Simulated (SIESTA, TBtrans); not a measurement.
# Green-function transport: 3 layers of LiF(001) between ordered CoFe, Fe at both faces (100) leads (relaxed at zero bias, lead layers held), part 3 of 5

Which level of theory is enough for the transmission of 3 layers of LiF(001) between ordered CoFe, Fe at both faces (100) leads (relaxed at zero bias, lead layers held)? The current runs along the third cell vector; the first and last atoms are layers of the leads.

SIESTA 5.4.2 and TBtrans 5.4.2; PBE, numerical atomic orbitals (DZP), PseudoDojo norm-conserving files converted to PSML; other levels are named step by step (the session's first sound run).

So far. Step 2 (Relaxation with the leads held): The path lists 4 of the run's 5 geometries; the energy of the last one is missing from the table. From the first geometry to the last the energy changes by -0.0704 eV. Step 3 (The electrode): SIESTA lists orbital radii in bohr. The longest on the lead's atoms, 6.58 bohr, is 3.48 Å, so two such orbitals overlap up to 6.96 Å; the nearest atoms of layers two apart are 10.20 Å apart.

## Step 4: The junction at zero bias, case PBE, DZP, periodic

This step: PBE, numerical atomic orbitals (DZP), PseudoDojo norm-conserving files converted to PSML; periodic run of the junction (SIESTA 5.4.2).

System of this step: 3 layers of LiF(001) between ordered CoFe, Fe at both faces (100) leads as built, then relaxed. The cell holds 23 atoms: 8 Co, 9 Fe, 3 F and 3 Li. Cell: a = 2.857 Å, b = 2.857 Å, c = 31.456 Å, α = 90.0°, β = 90.0°, γ = 90.0°. Regions: left electrode layer, 6 atoms (3 Co and 3 Fe); scattering region, 11 atoms (2 Co, 3 Fe, 3 F and 3 Li); right electrode layer, 6 atoms (3 Co and 3 Fe). The structure's axis is c.

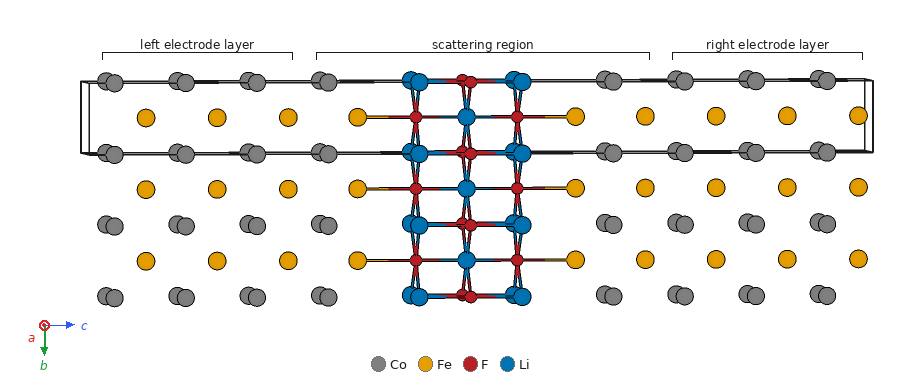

The cell of this step (cobalt grey, iron orange, fluorine red, lithium blue). 1×3×1 cells are drawn. Some periodic images of atoms are drawn too.

The junction runs as a periodic cell, and its Hamiltonian is saved for the transmission.

Contents of DEV.fdf:

```
SystemLabel DEV
NumberOfAtoms 23
NumberOfSpecies 4
%block ChemicalSpeciesLabel
  1 27 Co
  2 26 Fe
  3 9 F
  4 3 Li
%endblock ChemicalSpeciesLabel
LatticeConstant 1.0 Ang
%block LatticeVectors
  2.857000 0.000000 0.000000
  0.000000 2.857000 0.000000
  0.000000 0.000000 31.456000
%endblock LatticeVectors
AtomicCoordinatesFormat Ang
%block AtomicCoordinatesAndAtomicSpecies
  0.000000 0.000000 0.714250 1
  1.428500 1.428500 2.142750 2
  0.000000 0.000000 3.571250 1
  1.428500 1.428500 4.999750 2
  0.000000 0.000000 6.428250 1
  1.428500 1.428500 7.856750 2
  0.000000 -0.000000 9.295826 1
  1.428500 1.428500 10.638065 2
  1.428500 1.428500 12.979181 3
  0.000000 0.000000 12.946721 4
  0.000000 -0.000000 15.013864 3
  1.428500 1.428500 15.013384 4
  1.428500 1.428500 17.045002 3
  0.000000 -0.000000 17.081336 4
  1.428500 1.428500 19.386003 2
  -0.000000 -0.000000 20.735069 1
  1.428500 1.428500 22.189020 2
  0.000000 0.000000 23.599250 1
  1.428500 1.428500 25.027750 2
  0.000000 0.000000 26.456250 1
  1.428500 1.428500 27.884750 2
  0.000000 0.000000 29.313250 1
  1.428500 1.428500 30.741750 2
%endblock AtomicCoordinatesAndAtomicSpecies
%block DM.InitSpin
  1 1.80
  2 2.60
  3 1.80
  4 2.60
  5 1.80
  6 2.60
  7 1.80
  8 2.60
  15 2.60
  16 1.80
  17 2.60
  18 1.80
  19 2.60
  20 1.80
  21 2.60
  22 1.80
  23 2.60
%endblock DM.InitSpin
XC.Functional GGA
XC.Authors PBE
PAO.BasisSize DZP
PAO.EnergyShift 0.01 Ry
PAO.SplitNorm 0.15
Mesh.Cutoff 300 Ry
ElectronicTemperature 300 K
Spin polarized
MaxSCFIterations 200
SCF.MustConverge true
SCF.DM.Tolerance 0.0001
SCF.H.Tolerance 0.001 eV
SCF.Mixer.Method Pulay
SCF.Mixer.Weight 0.05
SCF.Mixer.History 10
WriteMullikenPop 1
PAO.Polarization.NonPerturbative true
%block kgrid.MonkhorstPack
  10 0 0 0.0
  0 10 0 0.0
  0 0 2 0.0
%endblock kgrid.MonkhorstPack
%block TS.Elecs
  Left
  Right
%endblock TS.Elecs
%block TS.Elec.Left
  HS ELEC.TSHS
  DM-init bulk
  chemical-potential Left
  semi-inf-direction -A3
  electrode-position 1
  bulk true
  Eta 0.0001 eV
  Out-of-core true
  tbt.Out-of-core false
%endblock TS.Elec.Left
%block TS.Elec.Right
  HS ELEC.TSHS
  DM-init bulk
  chemical-potential Right
  semi-inf-direction +A3
  electrode-position end -1
  bulk true
  Eta 0.0001 eV
  Out-of-core true
  tbt.Out-of-core false
%endblock TS.Elec.Right
%block TS.ChemPots
  Left
  Right
%endblock TS.ChemPots
%block TS.ChemPot.Left
  mu V/2
  contour.eq
    begin
      C-Left
      T-Left
    end
%endblock TS.ChemPot.Left
%block TS.Contour.C-Left
  part circle
  from -120.0 eV + V/2 to -10 kT + V/2
  points 40
  method g-legendre
%endblock TS.Contour.C-Left
%block TS.Contour.T-Left
  part tail
  from prev to inf
  points 10
  method g-fermi
%endblock TS.Contour.T-Left
%block TS.ChemPot.Right
  mu -V/2
  contour.eq
    begin
      C-Right
      T-Right
    end
%endblock TS.ChemPot.Right
%block TS.Contour.C-Right
  part circle
  from -120.0 eV - V/2 to -10 kT - V/2
  points 40
  method g-legendre
%endblock TS.Contour.C-Right
%block TS.Contour.T-Right
  part tail
  from prev to inf
  points 10
  method g-fermi
%endblock TS.Contour.T-Right
TS.Elecs.Neglect.Principal true
TS.Contours.Eq.Pole 2.5 eV
%block TS.Contours.nEq
  neq
%endblock TS.Contours.nEq
%block TS.Contour.nEq.neq
  part line
  from -|V|/2 - 5 kT to |V|/2 + 5 kT
  delta 0.02 eV
  method mid-rule
%endblock TS.Contour.nEq.neq
Diag.ParallelOverK true
SaveElectrostaticPotential true
DM.UseSaveDM true
SolutionMethod diagon
TS.HS.Save true
```

Run with:

```console
OMP_NUM_THREADS=1 mpirun -n 4 siesta DEV.fdf > periodic.scf0.out
```

The log of the run:

```text
[set-up: chosen lines alone; mixer, timer, moment and ruler lines and repeats of a warning are left out throughout]
                           *  WELCOME TO SIESTA  *
reinit: Reading from file DEV.fdf
reinit: System Label: DEV
Semicore shell(s) with  8 electrons included in the valence for Co
Semicore shell(s) with  8 electrons included in the valence for Fe
Semicore shell(s) with  2 electrons included in the valence for Li
# WARNING: This information might be incomplete!
siesta: System type = bulk
initatomlists: Number of atoms, orbitals, and projectors:     23   380   369
redata: Spin configuration                          = collinear
redata: Mesh Cutoff                                 =   300.0000 Ry
redata: Max. number of SCF Iter                     =      200
Total number of electrons:   310.000000
siesta: k-grid: Number of k-points = 116
Attempting to read DM from file... Failed...
InitMesh: MESH = 30 x 30 x 360 = 324000
InitMesh: Mesh cutoff (required, used) =   300.000   304.736 Ry
[...]
iscf     Eharris(eV)        E_KS(eV)     FreeEng(eV)     dDmax    Ef(eV) dHmax(eV)
   scf:    1   -65679.972426   -66305.626031   -66305.652693  0.635697 -1.900228134.271938
   scf:    2     9152.335853   -42609.252491   -42609.290498  1.108979 -3.287018**********
   scf:    3   -57753.373006   -65890.503815   -65890.570925  1.072161 -2.712506249.777248
   scf:    4   -66489.779968   -66457.341222   -66457.373698  0.361907 -2.750380 88.022374
   scf:    5   -66210.571324   -66425.247787   -66425.281334  0.257611 -2.861285116.239576
   scf:    6   -66596.564056   -66571.548719   -66571.576463  0.232907 -3.082508 22.545324
   scf:    7   -66592.971550   -66587.608972   -66587.639444  0.125431 -3.553309 16.105953
   scf:    8   -66592.279012   -66592.578600   -66592.609426  0.091186 -3.751371 12.552514
   scf:    9   -66602.009164   -66599.773832   -66599.806402  0.112597 -4.477417  7.094271
   scf:   10   -66597.634731   -66599.453456   -66599.487324  0.044878 -4.459569 10.476371
   scf:   11   -66601.411795   -66600.954045   -66600.987628  0.037546 -4.512745  3.963485
   scf:   12   -66601.181966   -66601.143950   -66601.177065  0.016219 -4.432310  2.526528
   scf:   13   -66601.238374   -66601.224242   -66601.257065  0.011333 -4.432700  0.457022
   scf:   14   -66601.254036   -66601.239982   -66601.272557  0.002488 -4.428789  0.364166
   scf:   15   -66601.301868   -66601.270973   -66601.302998  0.004953 -4.423980  0.436907
   scf:   16   -66601.469907   -66601.366599   -66601.396990  0.023319 -4.387641  0.231551
   scf:   17   -66601.407295   -66601.386394   -66601.416321  0.010208 -4.372077  0.103843
   scf:   18   -66601.391534   -66601.389085   -66601.418940  0.001836 -4.369906  0.215038
   scf:   19   -66601.397108   -66601.393121   -66601.422858  0.002349 -4.366094  0.110497
   scf:   20   -66601.403006   -66601.398021   -66601.427532  0.003833 -4.360908  0.142356
   scf:   21   -66601.401245   -66601.399624   -66601.428989  0.002230 -4.357394  0.125416
   scf:   22   -66601.401523   -66601.400608   -66601.429833  0.001550 -4.353581  0.095609
   scf:   23   -66601.401248   -66601.400938   -66601.430104  0.000509 -4.351777  0.064003
   scf:   24   -66601.401431   -66601.401192   -66601.430301  0.000441 -4.349616  0.033124
   scf:   25   -66601.401682   -66601.401435   -66601.430490  0.000712 -4.348308  0.031958
   scf:   26   -66601.401787   -66601.401613   -66601.430613  0.000676 -4.347338  0.025544
   scf:   27   -66601.401904   -66601.401759   -66601.430702  0.000729 -4.346265  0.016751
   scf:   28   -66601.401792   -66601.401776   -66601.430726  0.000311 -4.346518  0.019892
   scf:   29   -66601.401784   -66601.401780   -66601.430736  0.000231 -4.346770  0.013642
   scf:   30   -66601.401802   -66601.401791   -66601.430748  0.000310 -4.346823  0.005727
   scf:   31   -66601.401803   -66601.401797   -66601.430752  0.000069 -4.346714  0.004867
   scf:   32   -66601.401831   -66601.401814   -66601.430761  0.000242 -4.346509  0.005390
   scf:   33   -66601.401833   -66601.401824   -66601.430765  0.000089 -4.346449  0.002823
   scf:   34   -66601.401838   -66601.401831   -66601.430767  0.000054 -4.346367  0.003338
   scf:   35   -66601.401930   -66601.401879   -66601.430777  0.000306 -4.345824  0.004355
   scf:   36   -66601.401892   -66601.401885   -66601.430778  0.000062 -4.345734  0.002132
   scf:   37   -66601.401887   -66601.401886   -66601.430778  0.000019 -4.345743  0.001465
   scf:   38   -66601.401887   -66601.401887   -66601.430778  0.000014 -4.345743  0.001025
   scf:   39   -66601.401888   -66601.401887   -66601.430778  0.000017 -4.345727  0.001327
   scf:   40   -66601.401891   -66601.401889   -66601.430778  0.000025 -4.345683  0.000690
SCF Convergence by DM+H criterion
max |DM_out - DM_in|         :     0.0000252821
max |H_out - H_in|      (eV) :     0.0006899073
SCF cycle converged after 40 iterations
[...]
siesta: E_KS(eV) =           -66601.4019
[...]
Max    0.159660    constrained
[...]
siesta: Final energy (eV):
siesta:  Band Struct. =  -11129.942426
siesta:       Kinetic =   30666.562937
siesta:       Hartree =   64628.947613
siesta:         Edftu =       0.000000
siesta:       Eso     =       0.000000
siesta:    Ext. field =       0.000000
siesta:         Exch. =  -10509.287136
siesta:         Corr. =    -547.316604
siesta:     Bulk bias =       0.000000
siesta:   Exch.-corr. =  -11056.603740
siesta:  Ion-electron = -161411.286200
siesta:       Ion-ion =   10570.977502
siesta:       Ekinion =       0.000000
siesta: D3 dispersion =       0.000000
siesta:         Total =  -66601.401889
siesta:         Fermi =      -4.345683
siesta: Atomic forces (eV/Ang):
siesta:      1    0.000000    0.000000   -0.006374
siesta:      2   -0.000000    0.000000   -0.022262
siesta:      3    0.000000    0.000000    0.043897
siesta:      4   -0.000000    0.000000   -0.054538
siesta:      5    0.000000   -0.000000    0.058871
siesta:      6   -0.000000    0.000000   -0.145533
siesta:      7    0.000000    0.000000   -0.146829
siesta:      8   -0.000000    0.000000    0.071169
siesta:      9   -0.000000   -0.000000   -0.015151
siesta:     10    0.000000    0.000000   -0.049642
siesta:     11    0.000000    0.000000   -0.006186
siesta:     12   -0.000000   -0.000000    0.001074
siesta:     13   -0.000000   -0.000000    0.012453
siesta:     14    0.000000   -0.000000    0.041093
siesta:     15    0.000000    0.000000    0.074132
siesta:     16    0.000000    0.000000    0.159660
siesta:     17   -0.000000   -0.000000   -0.084164
siesta:     18    0.000000    0.000000    0.017795
siesta:     19   -0.000000   -0.000000    0.039620
siesta:     20    0.000000   -0.000000   -0.023130
siesta:     21   -0.000000   -0.000000    0.011852
siesta:     22    0.000000   -0.000000   -0.007393
siesta:     23   -0.000000    0.000000    0.018754
siesta: ----------------------------------------
siesta:    Tot    0.000000    0.000000   -0.010832
[...]
WARNING: BASIS_ENTHALPY and BASIS_HARRIS_ENTHALPY files are deprecated. They will be removed in future releases.
[...]
Mulliken Atomic Populations:
Atom #   charge [q] valence [e]      Sz [e]  Species
     1    -0.007947   17.007947    1.736123  Co
     2     0.007814   15.992186    2.918352  Fe
     3    -0.009683   17.009683    1.732352  Co
     4     0.010277   15.989723    2.924592  Fe
     5    -0.008733   17.008733    1.727474  Co
     6     0.023689   15.976311    2.909654  Fe
     7    -0.181782   17.181782    1.713296  Co
     8     0.313620   15.686380    3.094577  Fe
     9    -0.335800    7.335800    0.021334  F
    10     0.157295    2.842705   -0.027146  Li
    11    -0.388843    7.388843    0.000758  F
    12     0.444375    2.555625    0.008664  Li
    13    -0.336210    7.336210    0.021574  F
    14     0.154900    2.845100   -0.027093  Li
    15     0.315014   15.684986    3.098238  Fe
    16    -0.179857   17.179857    1.712148  Co
    17     0.023243   15.976757    2.908985  Fe
    18    -0.010994   17.010994    1.727802  Co
    19     0.011184   15.988816    2.923435  Fe
    20    -0.009670   17.009670    1.733267  Co
    21     0.008101   15.991899    2.917960  Fe
    22    -0.007644   17.007644    1.735948  Co
    23     0.007651   15.992349    2.923451  Fe
-------------------------------------------
 Total     0.000000               40.435743
[...]
Job completed
Job completed
```

Wall time 8 min (4 MPI ranks of Arm Neoverse V2, shared host); peak memory 1.2 GiB.

This step gave:

- free energy: -66601.4308 eV
- Fermi energy: -4.346 eV
- orbitals: 380

Mulliken moment by atom:

```csv
atom,Mulliken moment (μB)
Co1,1.74
Fe2,2.92
Co3,1.73
Fe4,2.92
Co5,1.73
Fe6,2.91
Co7,1.71
Fe8,3.09
F9,0.02
Li10,-0.03
F11,0.00
Li12,0.01
F13,0.02
Li14,-0.03
Fe15,3.10
Co16,1.71
Fe17,2.91
Co18,1.73
Fe19,2.92
Co20,1.73
Fe21,2.92
Co22,1.74
Fe23,2.92
```

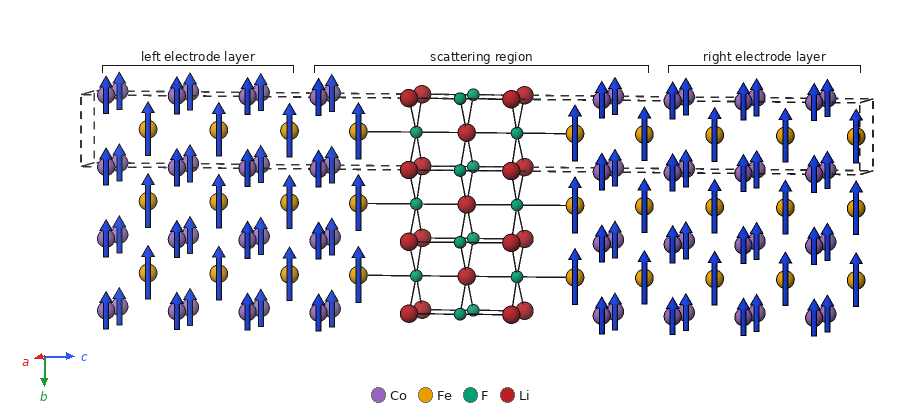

Mulliken moment as arrows, the longest 3.10 μB. Up and down stand for the sign. Arrows give size and sign along the axis of quantisation, drawn up and down the page. 1×3×1 cells are drawn. Some periodic images of atoms are drawn too.

This run is periodic; the leads' self-energies come in only at the next step.

(Part 3 of 5 ends here.)

[Logs are printed without paths, hosts, clocks, repeated set-up lines and the standing remarks that a program may print on its own settings, such as how far it seeks lower states.]

[Hosts, paths, dates, database ids (printed as entryN), source tags and the programs' standing remarks are cut or masked in the printed files.]

[The hand estimate by Mott's formula is printed only where it lies within 25 % of the full integral.]
